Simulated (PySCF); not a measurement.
# Atomic calculation, with input and output: Ar

- system: Ar, configuration 1s2 2s2 2p6 3s1 3p6 4p1, multiplicity 3.
- method: unrestricted HF, aug-cc-pV(Q+d)Z plus 1 even-tempered diffuse shell per l, non-relativistic, point nucleus (PySCF)

## Input file
```python
from pyscf import gto, scf, dft, mp, cc
import basis_set_exchange as bse
mol = gto.M(atom="Ar 0 0 0", charge=0, spin=2, symmetry="D2h",
            basis=gto.basis.parse(bse.get_basis("aug-cc-pV(Q+d)Z", elements=["Ar"], fmt="nwchem", augment_diffuse=1)))
mf = scf.UHF(mol)
mf.irrep_nelec = {'Ag': (3, 2), 'B1u': (2, 2), 'B2u': (3, 2), 'B3u': (2, 2)}
mf.kernel()
```

The script is an equivalent of what the driver set up; the driver started from orbitals of its own, so the log can be shorter than this script's would be, and it computed the properties (radii, ⟨L²⟩, response) afterwards. It held the occupations shell by shell, which the script's counts by irreducible representation don't always enforce.

Hardware: 1 CPU thread, shared host.

## Output (extracts)
```
damping factor = 0
level_shift factor = 0
DIIS = <class 'pyscf.scf.diis.CDIIS'>
diis_start_cycle = 1
diis_space = 10
diis_damp = 0
SCF conv_tol = 1e-09
SCF conv_tol_grad = None
number electrons alpha = 10  beta = 8
cycle= 1 E= -525.694812660416  delta_E= -3.45e-05  |g|= 0.00117  |ddm|= 0.00507
cycle= 2 E= -525.694813629283  delta_E= -9.69e-07  |g|= 0.000227  |ddm|= 0.00136
cycle= 3 E= -525.694813684069  delta_E= -5.48e-08  |g|= 2.58e-05  |ddm|= 0.000618
cycle= 4 E= -525.6948136883  delta_E= -4.23e-09  |g|= 9.62e-06  |ddm|= 0.000328
cycle= 5 E= -525.694813689245  delta_E= -9.45e-10  |g|= 2.13e-06  |ddm|= 0.000213
converged SCF energy = -525.694813689245  <S^2> = 2.0098345  2S+1 = 3.0065492
```

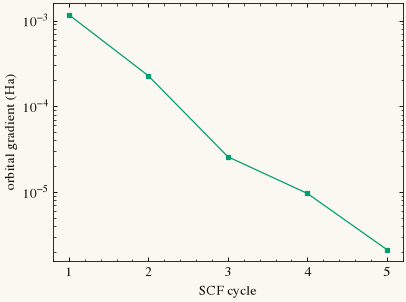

*Convergence: orbital gradient against the SCF cycle.*

The residual falls at every step. It goes from 0.0012 to 2.1×10⁻⁶ in 5 steps.

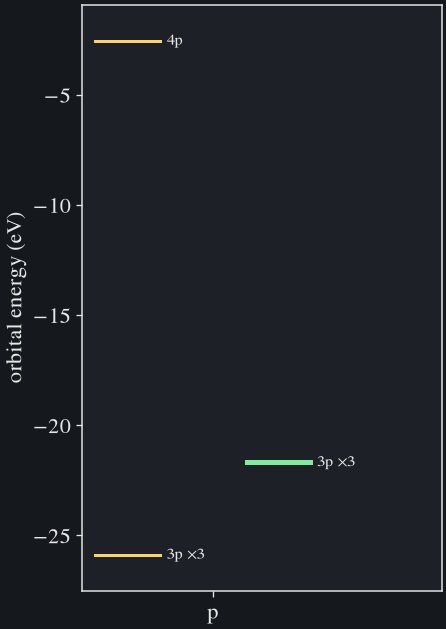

*Orbital energies of the mean field, from the top down to −25.9 eV, by angular momentum, α spin at the left of each column and β at the right; ×n counts the orbitals under one label. Empty levels that the record names by l alone aren't drawn.*

The highest filled orbital is 4p α at −2.56 eV, the lowest empty one s β at −27.3 eV.

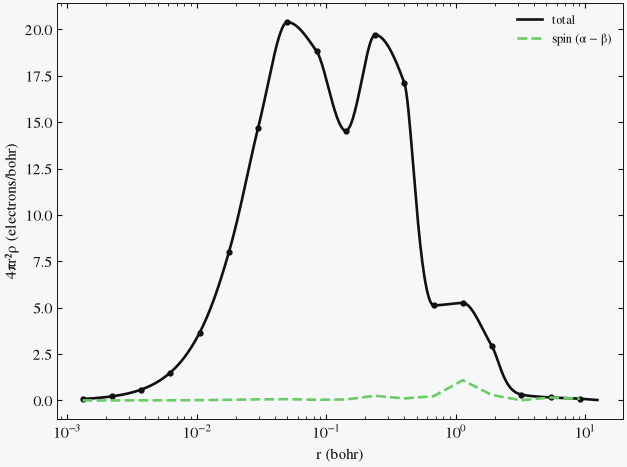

*Spherically averaged radial density 4πr²ρ of the mean field and its spin part; markers are the stored points, which are sparse, and the line is a monotone interpolation between them.*

The largest stored value is 20.4 electrons/bohr at r = 0.050 bohr. Root-mean-square radii of the shells: 1s 0.0998, 2p 0.417, 2s 0.449, 3s 1.46, 3p 1.70, 4p 7.72 bohr.

## Summary

- outcome: converged
- total energy: −525.694814 hartree
- kinetic energy: 525.684168 hartree
- −E/T (1 by the virial theorem at the basis-set limit): 1.0000
- ⟨S²⟩: 2.010
- ⟨L²⟩: 2.00
- SCF iterations: 5
- CPU time: 16 s (integrals apart)

## Remarks

The driver held the occupations shell by shell, and empty s levels lie below the filled 3p. This is not the ground configuration of the species.
